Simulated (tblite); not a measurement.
**Run report: C$_{3}$H$_{9}$NO$_{3}$SSi, geometry relaxation (part 1 of 3)**

System: C$_{3}$H$_{9}$NO$_{3}$SSi.
Method: GFN2-xTB geometry optimisation, gas phase (tblite 0.8.0).

It belongs to a series of runs on one base structure; here: H on C replaced by SO3H.

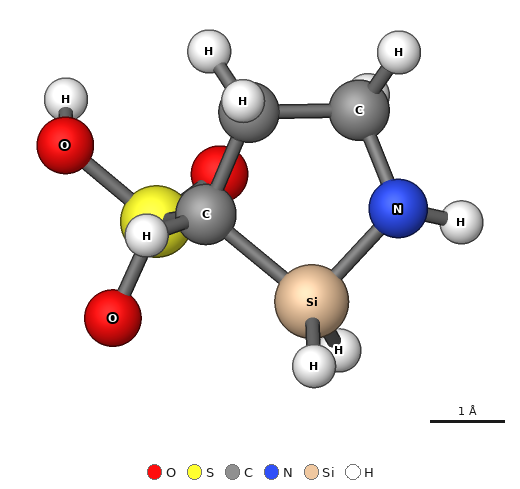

**Figure 1.** The structure as given in the input (ball-and-stick view, seen at a tilt).

### Input
```
{"job": {"kind": "relax", "xc": "GFN2-xTB", "basis": "xTB"}, "charge": 0, "multiplicity": 1}
O      1.328600    -0.205500     1.653200
S      1.649900    -0.735900     0.345400
O      2.117300    -2.102800     0.172100
O      2.826700     0.228700    -0.210800
C      0.418800    -0.332000    -0.848200
C     -0.081200     1.130300    -0.776600
C     -1.293800     1.196100     0.167100
N     -2.068700    -0.027600    -0.068000
Si    -1.059400    -1.389100    -0.462900
H      3.193800     0.718100     0.562900
H      0.843200    -0.553400    -1.840700
H      0.701800     1.825200    -0.453800
H     -0.406200     1.447800    -1.765400
H     -0.959300     1.231000     1.213000
H     -1.903200     2.092500    -0.022300
H     -2.662100    -0.242900     0.746800
H     -1.661500    -2.054000    -1.636200
H     -0.993300    -2.220200     0.756500
```

The first line tells a small driver script what to run in tblite; the rest is the geometry in Å.

Run on 1 CPU thread, shared host.

Command:
```bash
OMP_NUM_THREADS=1 python <driver script> task.json out
```

### The program's output
```
step      E/eV     max force
  0    -847.34952    1.615
  1    -847.46068    1.141
  2    -847.50725    0.689
  3    -847.56587    0.589
  4    -847.59211    0.524
  5    -847.62572    0.540
  6    -847.65277    0.480
  7    -847.67768    0.532
  8    -847.69427    0.387
  9    -847.70518    0.208
 10    -847.71232    0.211
 11    -847.71899    0.219
 12    -847.72551    0.255
 13    -847.73144    0.196
 14    -847.73677    0.200
 15    -847.74092    0.176
 16    -847.74285    0.129
 17    -847.74383    0.072
 18    -847.74437    0.049
 19    -847.74527    0.071
 20    -847.74610    0.090
 21    -847.74730    0.109
 22    -847.74840    0.095
 23    -847.74971    0.094
 24    -847.75132    0.108
 25    -847.75323    0.134
 26    -847.75497    0.102
 27    -847.75614    0.062
 28    -847.75688    0.062
 29    -847.75753    0.065
 30    -847.75825    0.064
 31    -847.75898    0.084
 32    -847.75967    0.073
 33    -847.76027    0.055
 34    -847.76074    0.048
 35    -847.76114    0.058
 36    -847.76156    0.069
 37    -847.76204    0.062
 38    -847.76258    0.055
 39    -847.76303    0.071
 40    -847.76345    0.057
 41    -847.76380    0.046
 42    -847.76427    0.050
 43    -847.76465    0.046
 44    -847.76519    0.049
 45    -847.76563    0.050
 46    -847.76603    0.046
 47    -847.76636    0.040
 48    -847.76664    0.039
 49    -847.76687    0.051
 50    -847.76701    0.041
 51    -847.76715    0.037
 52    -847.76727    0.029
 53    -847.76744    0.025
 54    -847.76755    0.038
 55    -847.76773    0.047
 56    -847.76791    0.042
 57    -847.76820    0.038
 58    -847.76854    0.043
 59    -847.76884    0.037
 60    -847.76904    0.031
 61    -847.76922    0.040
 62    -847.76940    0.077
 63    -847.76960    0.049
 64    -847.76979    0.026
 65    -847.77001    0.044
 66    -847.77010    0.037
 67    -847.77036    0.033
 68    -847.77050    0.023
 69    -847.77062    0.037
 70    -847.77073    0.032
 71    -847.77086    0.031
 72    -847.77104    0.038
 73    -847.77112    0.024
 74    -847.77119    0.028
 75    -847.77128    0.026
 76    -847.77142    0.038
 77    -847.77159    0.029
 78    -847.77166    0.078
 79    -847.77179    0.027
 80    -847.77184    0.022
 81    -847.77196    0.029
 82    -847.77202    0.036
 83    -847.77213    0.045
 84    -847.77221    0.035
 85    -847.77230    0.036
 86    -847.77240    0.022
 87    -847.77240    0.099
 88    -847.77257    0.021
 89    -847.77268    0.029
 90    -847.77293    0.149
 91    -847.77322    0.050
 92    -847.77346    0.035
 93    -847.76306    0.931
 94    -847.77382    0.053
 95    -847.77399    0.047
 96    -847.77433    0.142
 97    -847.77452    0.041
 98    -847.77465    0.041
 99    -847.77425    0.399
100    -847.77559    0.058
101    -847.77592    0.028
102    -847.77415    0.452
103    -847.77626    0.024
104    -847.77643    0.024
105    -847.77658    0.135
106    -847.77672    0.041
107    -847.77678    0.033
108    -847.77693    0.019
109    -847.77699    0.016
110    -847.77710    0.016
111    -847.77721    0.018
112    -847.77731    0.023
113    -847.77739    0.038
114    -847.77746    0.056
115    -847.77756    0.065
116    -847.77769    0.064
117    -847.77779    0.051
118    -847.77789    0.041
119    -847.77803    0.033
120    -847.77824    0.043
121    -847.77850    0.074
122    -847.77827    0.199
123    -847.77891    0.029
124    -847.77911    0.026
125    -847.77948    0.048
126    -847.77956    0.053
127    -847.77979    0.070
128    -847.77988    0.042
129    -847.78002    0.028
130    -847.78016    0.019
131    -847.78025    0.015
132    -847.78028    0.014
133    -847.78030    0.039
134    -847.78033    0.012
135    -847.78035    0.009
```

### Trajectory as extended XYZ (Å, eV, eV/Å), 27 of the 136 frames kept, from step=0 to step=135
```
18
Properties=species:S:1:pos:R:3:forces:R:3 step=0 energy=-847.34952
O     1.3286   -0.2055    1.6532    0.0480  -0.6580  -0.6010
S     1.6499   -0.7359    0.3454    0.5300  -0.3900  -0.0520
O     2.1173   -2.1028    0.1721   -0.8250   1.3120   0.4540
O     2.8267    0.2287   -0.2108    0.6830   0.7330   1.0150
C     0.4188   -0.3320   -0.8482   -0.0490   0.6890  -1.1580
C    -0.0812    1.1303   -0.7766    0.1700  -0.2800   0.3440
C    -1.2938    1.1961    0.1671    0.2320  -0.2100   0.1110
N    -2.0687   -0.0276   -0.0680   -0.2170  -0.1560   0.9350
Si   -1.0594   -1.3891   -0.4629   -1.1230  -0.5160   0.5390
H     3.1938    0.7181    0.5629   -0.2980  -0.5010  -0.9330
H     0.8432   -0.5534   -1.8407    0.1520   0.1160   0.6560
H     0.7018    1.8252   -0.4538   -0.0390  -0.2420   0.0460
H    -0.4062    1.4478   -1.7654    0.0080  -0.1440  -0.1360
H    -0.9593    1.2310    1.2130    0.0960   0.0670  -0.1330
H    -1.9032    2.0925   -0.0223    0.0600  -0.2610  -0.0790
H    -2.6621   -0.2429    0.7468    0.0470   0.4970  -0.7760
H    -1.6615   -2.0540   -1.6362    0.2730   0.0640   0.1650
H    -0.9933   -2.2202    0.7565    0.2530  -0.1210  -0.3970
18
Properties=species:S:1:pos:R:3:forces:R:3 step=5 energy=-847.62572
O     1.3086   -0.2559    1.6265   -0.2170   0.4550   0.1930
S     1.6374   -0.6876    0.3041    0.1760  -0.4030   0.0790
O     2.0467   -2.0534    0.1946   -0.0620   0.0010  -0.3030
O     2.8741    0.2601   -0.2057   -0.2320   0.0380   0.1490
C     0.3788   -0.3250   -0.8860    0.2430   0.1160  -0.0680
C    -0.0834    1.1184   -0.7766    0.0440  -0.1450  -0.0100
C    -1.2702    1.1813    0.1817   -0.0380  -0.0120   0.1070
N    -2.0562   -0.0288   -0.0098   -0.0230  -0.1380   0.1110
Si   -1.1126   -1.4043   -0.4279    0.1330  -0.0730   0.0690
H     3.2147    0.7287    0.5593    0.0540  -0.0230  -0.0730
H     0.8878   -0.5435   -1.8173   -0.0680  -0.0030  -0.0100
H     0.7079    1.7908   -0.4395    0.0510  -0.1210  -0.0260
H    -0.4044    1.4321   -1.7680   -0.0710   0.1090  -0.0780
H    -0.9283    1.2450    1.2173    0.1680   0.0790   0.0490
H    -1.8922    2.0500   -0.0358   -0.0750   0.1310   0.0000
H    -2.7386   -0.1689    0.7180   -0.2540   0.2640  -0.0900
H    -1.6332   -2.0574   -1.6278    0.0070  -0.0410  -0.0350
H    -0.9459   -2.2750    0.7252    0.1620  -0.2340  -0.0630
18
Properties=species:S:1:pos:R:3:forces:R:3 step=10 energy=-847.71232
O     1.2627   -0.2105    1.6195   -0.0040  -0.0840  -0.0130
S     1.6201   -0.6837    0.3122   -0.2030   0.0330   0.0030
O     2.0094   -2.0502    0.1554    0.0790   0.0530   0.1610
O     2.8469    0.2721   -0.1828    0.0310   0.0130  -0.0760
C     0.3831   -0.3259   -0.8952   -0.1660  -0.1290   0.0170
C    -0.0883    1.1050   -0.7830   -0.0060   0.0610   0.0000
C    -1.2612    1.1747    0.2001    0.0870   0.0890  -0.0260
N    -2.0377   -0.0488    0.0532    0.1120   0.0570   0.0170
Si   -1.1042   -1.4194   -0.3993    0.1150   0.0070  -0.0370
H     3.2442    0.7364    0.5559   -0.0330  -0.0560   0.0260
H     0.9007   -0.5438   -1.8217   -0.1220  -0.0420  -0.0080
H     0.7230    1.7468   -0.4409    0.0270   0.0790  -0.0380
H    -0.4151    1.4430   -1.7689   -0.0180   0.0210   0.0390
H    -0.8767    1.2717    1.2224   -0.0030   0.0280  -0.0280
H    -1.8924    2.0400   -0.0329    0.0080  -0.0370   0.0940
H    -2.8356   -0.0723    0.6704    0.0210  -0.0650  -0.1420
H    -1.6119   -2.0643   -1.6204   -0.0040   0.0310   0.0710
H    -0.8757   -2.3646    0.6879    0.0790  -0.0620  -0.0590
18
Properties=species:S:1:pos:R:3:forces:R:3 step=16 energy=-847.74285
O     1.2215   -0.2046    1.6216   -0.0010   0.0290  -0.0780
S     1.5905   -0.6767    0.3175    0.0430   0.0510  -0.0250
O     2.0152   -2.0358    0.1969   -0.0130  -0.0210   0.0310
O     2.8175    0.2841   -0.1917   -0.0910   0.0040   0.0620
C     0.3624   -0.3272   -0.9008    0.0750   0.0220   0.0180
C    -0.0834    1.1154   -0.7889   -0.0220   0.0190   0.0280
C    -1.2371    1.1886    0.2155   -0.0060  -0.0370   0.0300
N    -1.9899   -0.0510    0.0852   -0.1230   0.0160   0.0340
Si   -1.0890   -1.4315   -0.3804   -0.0320  -0.0110  -0.0090
H     3.2389    0.7075    0.5575    0.0200  -0.0220   0.0150
H     0.8539   -0.5657   -1.8330    0.0290  -0.0020  -0.0330
H     0.7423    1.7505   -0.4643   -0.0040   0.0050  -0.0490
H    -0.4297    1.4607   -1.7652    0.0070  -0.0200   0.0090
H    -0.8402    1.3004    1.2307    0.0220  -0.0170   0.0010
H    -1.8954    2.0369   -0.0005    0.0490  -0.0180   0.0080
H    -2.8659   -0.0534    0.5846    0.0840  -0.0240  -0.0390
H    -1.6126   -2.0617   -1.5994   -0.0500  -0.0100   0.0010
H    -0.8076   -2.4303    0.6466    0.0160   0.0360  -0.0060
18
Properties=species:S:1:pos:R:3:forces:R:3 step=21 energy=-847.74730
O     1.2128   -0.1923    1.6101   -0.0650   0.0300   0.0820
S     1.5894   -0.6742    0.3140   -0.0090  -0.0070   0.0520
O     2.0148   -2.0354    0.2123    0.0200   0.0340  -0.0170
O     2.8034    0.2958   -0.1850    0.0740   0.0260  -0.0370
C     0.3674   -0.3278   -0.9047   -0.0250  -0.0060  -0.0410
C    -0.0830    1.1141   -0.7864    0.0230  -0.0240  -0.0470
C    -1.2323    1.1828    0.2225    0.0170   0.0040  -0.0200
N    -1.9940   -0.0496    0.0785   -0.0250  -0.0120   0.0230
Si   -1.0900   -1.4289   -0.3861   -0.0110  -0.0240  -0.0030
H     3.2447    0.6956    0.5664    0.0010  -0.0350   0.0060
H     0.8558   -0.5653   -1.8398    0.0150   0.0180  -0.0070
H     0.7427    1.7573   -0.4790   -0.0010  -0.0210   0.0220
H    -0.4326    1.4546   -1.7620   -0.0520  -0.0090  -0.0280
H    -0.8305    1.2930    1.2356    0.0050  -0.0630   0.0100
H    -1.8826    2.0347    0.0076   -0.0080   0.0410   0.0220
H    -2.8668   -0.0619    0.5814    0.0550   0.0150  -0.0120
H    -1.6311   -2.0631   -1.5957   -0.0240   0.0070   0.0060
H    -0.7966   -2.4231    0.6424    0.0110   0.0270  -0.0110
18
Properties=species:S:1:pos:R:3:forces:R:3 step=26 energy=-847.75497
O     1.1659   -0.1582    1.6065    0.0300  -0.0520  -0.0570
S     1.5741   -0.6542    0.3227   -0.0070   0.0390  -0.0390
O     2.0209   -2.0106    0.2443    0.0170   0.0330   0.0440
O     2.7929    0.3227   -0.1749   -0.0590  -0.0490   0.0670
C     0.3675   -0.3347   -0.9251    0.0190   0.0320   0.0460
C    -0.0837    1.1050   -0.8003   -0.0700   0.0380  -0.0030
C    -1.2144    1.1716    0.2302   -0.0200   0.0050   0.0050
N    -1.9923   -0.0493    0.0716    0.0160   0.0210  -0.0600
Si   -1.0957   -1.4293   -0.3997    0.0470   0.0200  -0.0120
H     3.2656    0.6550    0.5897    0.0360   0.0030  -0.0100
H     0.8700   -0.5584   -1.8571   -0.0020  -0.0240   0.0430
H     0.7431    1.7539   -0.5050   -0.0180  -0.0400  -0.0350
H    -0.4643    1.4379   -1.7671   -0.0030   0.0240  -0.0260
H    -0.8014    1.2471    1.2425    0.0340  -0.0120  -0.0390
H    -1.8527    2.0408    0.0413    0.0020  -0.0230   0.0380
H    -2.8647   -0.0615    0.5709   -0.0150   0.0300   0.0460
H    -1.6820   -2.0631   -1.5842   -0.0010  -0.0010  -0.0340
H    -0.7576   -2.4083    0.6256   -0.0040  -0.0420   0.0250
18
Properties=species:S:1:pos:R:3:forces:R:3 step=31 energy=-847.75898
O     1.1464   -0.1510    1.6041   -0.0230   0.0060   0.0440
S     1.5670   -0.6447    0.3253    0.0190   0.0100   0.0470
O     2.0294   -1.9964    0.2658   -0.0180  -0.0190  -0.0330
O     2.7833    0.3327   -0.1611    0.0040   0.0360  -0.0120
C     0.3664   -0.3312   -0.9288    0.0120  -0.0300   0.0010
C    -0.0937    1.1066   -0.8120    0.0270  -0.0100  -0.0140
C    -1.2098    1.1665    0.2312    0.0040  -0.0040  -0.0150
N    -1.9969   -0.0465    0.0541   -0.0140   0.0060   0.0250
Si   -1.0925   -1.4290   -0.4066   -0.0760  -0.0080   0.0350
H     3.2846    0.6351    0.5980    0.0150  -0.0120  -0.0070
H     0.8756   -0.5610   -1.8537    0.0120  -0.0120  -0.0230
H     0.7386    1.7492   -0.5262    0.0030   0.0520  -0.0170
H    -0.4815    1.4371   -1.7771   -0.0070  -0.0020  -0.0060
H    -0.7783    1.2206    1.2367    0.0090  -0.0180  -0.0220
H    -1.8439    2.0426    0.0688   -0.0170  -0.0010   0.0190
H    -2.8572   -0.0573    0.5771    0.0200  -0.0140   0.0000
H    -1.7011   -2.0597   -1.5847    0.0470   0.0180   0.0080
H    -0.7452   -2.4074    0.6211   -0.0190  -0.0010  -0.0280
18
Properties=species:S:1:pos:R:3:forces:R:3 step=36 energy=-847.76156
O     1.1320   -0.1492    1.6125    0.0070  -0.0080   0.0130
S     1.5626   -0.6370    0.3340   -0.0250  -0.0150  -0.0120
O     2.0286   -1.9881    0.2713    0.0030   0.0200   0.0030
O     2.7750    0.3477   -0.1508   -0.0100   0.0150   0.0010
C     0.3669   -0.3336   -0.9286   -0.0210   0.0350  -0.0100
C    -0.0962    1.1061   -0.8234   -0.0080   0.0050   0.0010
C    -1.2054    1.1637    0.2280    0.0080   0.0050   0.0150
N    -2.0028   -0.0423    0.0489    0.0080  -0.0170   0.0160
Si   -1.1002   -1.4271   -0.4037    0.0590   0.0030  -0.0350
H     3.3047    0.6206    0.6001    0.0050  -0.0180  -0.0010
H     0.8816   -0.5682   -1.8512   -0.0170  -0.0080   0.0290
H     0.7335    1.7585   -0.5472   -0.0160   0.0020  -0.0110
H    -0.4927    1.4340   -1.7863   -0.0020  -0.0440  -0.0120
H    -0.7582    1.1997    1.2260    0.0060   0.0080   0.0310
H    -1.8422    2.0419    0.0910    0.0240   0.0190  -0.0220
H    -2.8535   -0.0545    0.5864   -0.0090  -0.0010   0.0090
H    -1.6971   -2.0530   -1.5877    0.0110   0.0010  -0.0170
H    -0.7454   -2.4129    0.6126   -0.0260  -0.0020   0.0030
18
Properties=species:S:1:pos:R:3:forces:R:3 step=42 energy=-847.76427
O     1.1192   -0.1524    1.6258    0.0090  -0.0150  -0.0290
S     1.5534   -0.6277    0.3436    0.0100   0.0140  -0.0110
O     2.0298   -1.9751    0.2742    0.0140   0.0140   0.0100
O     2.7585    0.3698   -0.1390   -0.0220  -0.0120   0.0220
C     0.3656   -0.3281   -0.9263    0.0300  -0.0320   0.0230
C    -0.1031    1.1081   -0.8340   -0.0010  -0.0200   0.0030
C    -1.1989    1.1620    0.2313    0.0130   0.0190  -0.0070
N    -2.0003   -0.0434    0.0543    0.0190   0.0310   0.0060
Si   -1.0978   -1.4252   -0.4096   -0.0120   0.0150   0.0090
H     3.3264    0.5946    0.6000    0.0030  -0.0170  -0.0020
H     0.8841   -0.5769   -1.8417    0.0190   0.0230  -0.0060
H     0.7220    1.7733   -0.5749   -0.0100  -0.0110  -0.0180
H    -0.5101    1.4116   -1.8009   -0.0320   0.0050   0.0270
H    -0.7386    1.1865    1.2250   -0.0100   0.0330  -0.0130
H    -1.8282    2.0473    0.1043   -0.0110  -0.0180   0.0030
H    -2.8472   -0.0553    0.5977   -0.0080  -0.0060   0.0070
H    -1.6835   -2.0446   -1.6013   -0.0080  -0.0080  -0.0390
H    -0.7602   -2.4183    0.6036   -0.0030  -0.0160   0.0150
18
Properties=species:S:1:pos:R:3:forces:R:3 step=47 energy=-847.76636
O     1.1040   -0.1567    1.6338   -0.0150  -0.0060   0.0190
S     1.5482   -0.6197    0.3515    0.0020  -0.0090   0.0130
O     2.0412   -1.9611    0.2809    0.0250  -0.0050   0.0040
O     2.7409    0.3928   -0.1222    0.0200   0.0030  -0.0060
C     0.3675   -0.3307   -0.9229   -0.0050   0.0180  -0.0280
C    -0.1108    1.1032   -0.8439   -0.0020   0.0170   0.0100
C    -1.1898    1.1640    0.2349   -0.0260  -0.0100   0.0090
N    -1.9930   -0.0407    0.0638   -0.0160  -0.0250   0.0140
Si   -1.1011   -1.4249   -0.4148    0.0020  -0.0030  -0.0040
H     3.3485    0.5600    0.6000    0.0080  -0.0100   0.0020
H     0.8955   -0.5748   -1.8337    0.0130  -0.0070  -0.0200
H     0.7098    1.7811   -0.6096    0.0300   0.0000  -0.0140
H    -0.5432    1.3896   -1.8049    0.0000  -0.0090   0.0020
H    -0.7202    1.1913    1.2234    0.0030   0.0050   0.0010
H    -1.8190    2.0497    0.1163   -0.0290  -0.0020  -0.0210
H    -2.8402   -0.0542    0.6070    0.0000   0.0060   0.0100
H    -1.6718   -2.0351   -1.6238    0.0000   0.0240   0.0320
H    -0.7753   -2.4275    0.5962   -0.0090   0.0120  -0.0230
18
Properties=species:S:1:pos:R:3:forces:R:3 step=52 energy=-847.76727
O     1.0962   -0.1618    1.6382   -0.0070  -0.0030  -0.0090
S     1.5473   -0.6179    0.3555    0.0030  -0.0020  -0.0070
O     2.0515   -1.9555    0.2844    0.0000   0.0010  -0.0020
O     2.7377    0.4003   -0.1153   -0.0110   0.0040  -0.0020
C     0.3692   -0.3298   -0.9246    0.0030  -0.0030   0.0120
C    -0.1138    1.1033   -0.8462    0.0060  -0.0100  -0.0110
C    -1.1901    1.1646    0.2366    0.0130   0.0070  -0.0110
N    -1.9914   -0.0424    0.0717    0.0070   0.0080   0.0070
Si   -1.1006   -1.4230   -0.4168    0.0100   0.0070   0.0010
H     3.3587    0.5443    0.5999    0.0250  -0.0040   0.0150
H     0.9021   -0.5737   -1.8340   -0.0140   0.0060   0.0120
H     0.7101    1.7828   -0.6256   -0.0150   0.0020   0.0060
H    -0.5564    1.3804   -1.8050    0.0120   0.0060  -0.0140
H    -0.7155    1.1969    1.2226   -0.0160   0.0030   0.0040
H    -1.8232    2.0479    0.1151   -0.0070  -0.0110  -0.0090
H    -2.8391   -0.0531    0.6139    0.0020  -0.0070   0.0120
H    -1.6686   -2.0267   -1.6280   -0.0190   0.0070  -0.0020
H    -0.7830   -2.4302    0.5897    0.0090  -0.0090  -0.0010
18
Properties=species:S:1:pos:R:3:forces:R:3 step=57 energy=-847.76820
O     1.0817   -0.1696    1.6401    0.0090  -0.0070   0.0000
S     1.5482   -0.6155    0.3595   -0.0090   0.0250   0.0050
O     2.0656   -1.9483    0.2872   -0.0110   0.0120  -0.0100
O     2.7347    0.4137   -0.1001    0.0010   0.0000   0.0300
C     0.3722   -0.3291   -0.9229    0.0010  -0.0060  -0.0030
C    -0.1165    1.1019   -0.8527   -0.0160   0.0150   0.0240
C    -1.1891    1.1672    0.2341   -0.0340  -0.0130   0.0050
N    -1.9865   -0.0439    0.0826   -0.0050  -0.0140  -0.0140
Si   -1.0986   -1.4208   -0.4184   -0.0190  -0.0200   0.0140
H     3.3804    0.5191    0.6012   -0.0110  -0.0130  -0.0210
H     0.9037   -0.5717   -1.8320    0.0130  -0.0160  -0.0190
H     0.7035    1.7880   -0.6417    0.0090   0.0080   0.0200
H    -0.5632    1.3707   -1.8127    0.0070  -0.0070   0.0060
H    -0.7179    1.2063    1.2219    0.0130   0.0260  -0.0250
H    -1.8316    2.0427    0.1072    0.0180   0.0190  -0.0090
H    -2.8312   -0.0569    0.6300    0.0210   0.0010   0.0060
H    -1.6784   -2.0103   -1.6315   -0.0050  -0.0010  -0.0040
H    -0.7856   -2.4371    0.5801    0.0200  -0.0100  -0.0040
```

The GFN2-xTB geometry optimisation behind this (18 atoms in its input) took 2.1 s of wall time on one thread of Arm Neoverse N1, with a peak memory of 0.18 GiB. The machine was shared with other jobs, which can slow a run.
